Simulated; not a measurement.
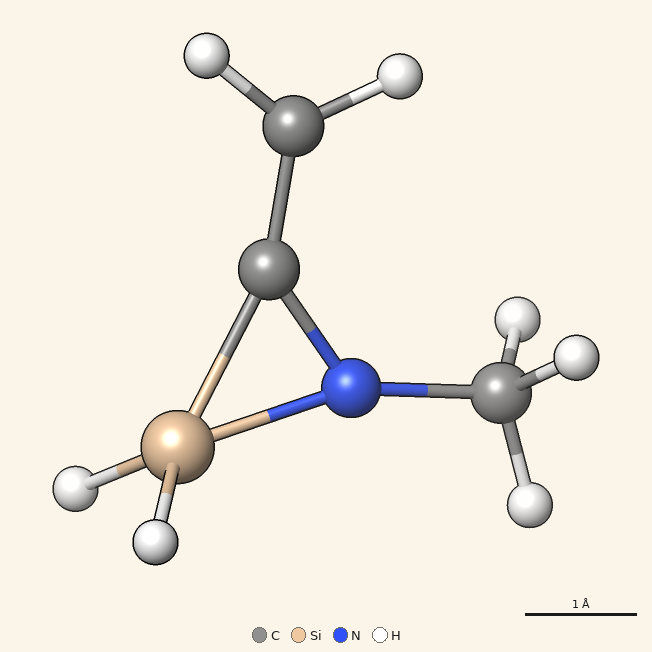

The picture shows a molecular structure as a ball-and-stick model. Every bond is drawn as one stick, whatever its order.

The computed structure is the end point of a PBE0-D4/def2-TZVP optimisation.

Count the atoms of each element.

C3H7NSi, 12 atoms: 3 carbon, 7 hydrogen, 1 nitrogen and 1 silicon.

What is its SMILES?

C=C1[SiH2]N1C

Name functional groups in it.

Among them: alkene, Si–H bond, Si–N bond.

How many bonds of each kind are drawn?

5 C–H, 2 C–N, 2 Si–H, 1 C–C, 1 C–Si, 1 N–Si.

Give the symmetry (Schoenflies symbol).

Cs.

More results for the same structure follow; atom numbers are the same in all pictures, views and colours differ.

**Geometry**

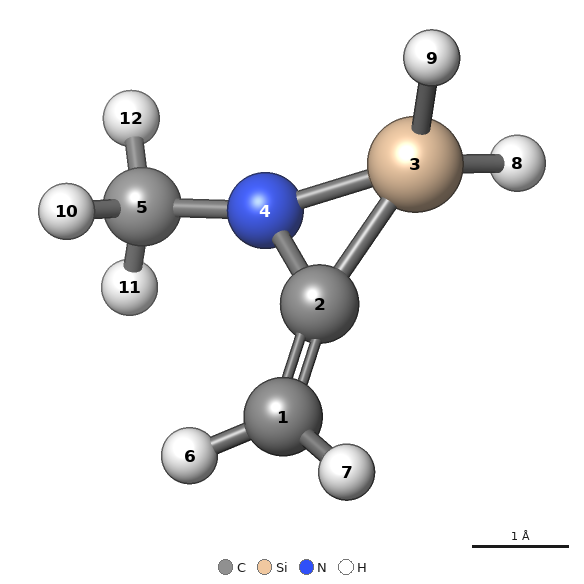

What is the geometry at C2?

C2 has 3 neighbours (C1 at 1.33, Si3 at 1.81, N4 at 1.39 Å); the arrangement is T-shaped.

Describe the coordination of atom 1.

C1 has 3 neighbours (C2 at 1.33, H6 at 1.09, H7 at 1.08 Å); the arrangement is trigonal planar.

What is the geometry at C5?

C5 has 4 neighbours (N4 at 1.43, H10 at 1.10, H11 at 1.10, H12 at 1.09 Å); the arrangement is tetrahedral.

What is the dihedral angle Si3–C2–N4–C5?

180° in size, that is anti.

**Vibrations**

Harmonic vibrations computed with RKS PBE0-D4/def2-TZVP at a stationary point of the same level.

How many vibrational modes are there, and where do they lie?

30 modes: 53, 138, 198, 360, 372, 545, 654, 656, 692, 712, 745, 783, 876, 989, 1083, 1130, 1184, 1367, 1429, 1460, 1475, 1498, 1738, 2231, 2240, 3015, 3067, 3135, 3155, 3256 cm⁻¹.

**Charges**

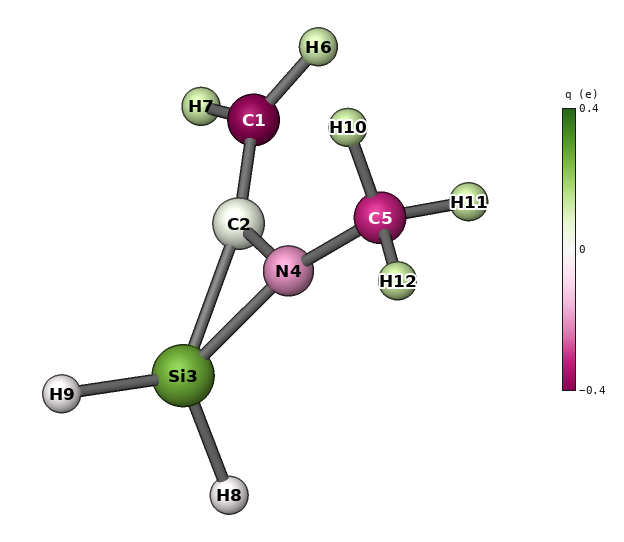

Atoms are coloured by their Mulliken charges. Method: RKS PBE0-D4/def2-TZVP.

List the Mulliken charges.

```csv
atom,value (e)
C1,−0.39
C2,0.03
Si3,0.26
N4,−0.21
C5,−0.31
H6,0.12
H7,0.13
H8,−0.02
H9,−0.02
H10,0.13
H11,0.13
H12,0.13
```

**Electronic properties**

Method: RKS r2SCANh-D4/def2-TZVPP.

Predict the main results.

- HOMO energy (Kohn–Sham orbital): −5.29 eV
- LUMO energy (Kohn–Sham orbital): −0.70 eV
- HOMO–LUMO gap: 4.59 eV
- dispersion correction: −6.7 kJ/mol

Mulliken values depend strongly on the basis set and can even reverse the polarity of a bond.

Wall time of the runs with 12 atoms in the input: r2SCANh-D4/def2-TZVPP single point, 3.2 s; PBE0-D4/def2-TZVP relaxation, 56 s; PBE0-D4/def2-TZVP vibrational analysis, 2.1 min. They ran on 4 threads (processor not recorded). The times give a sense of scale, and aren't a controlled comparison. The program was a development build.
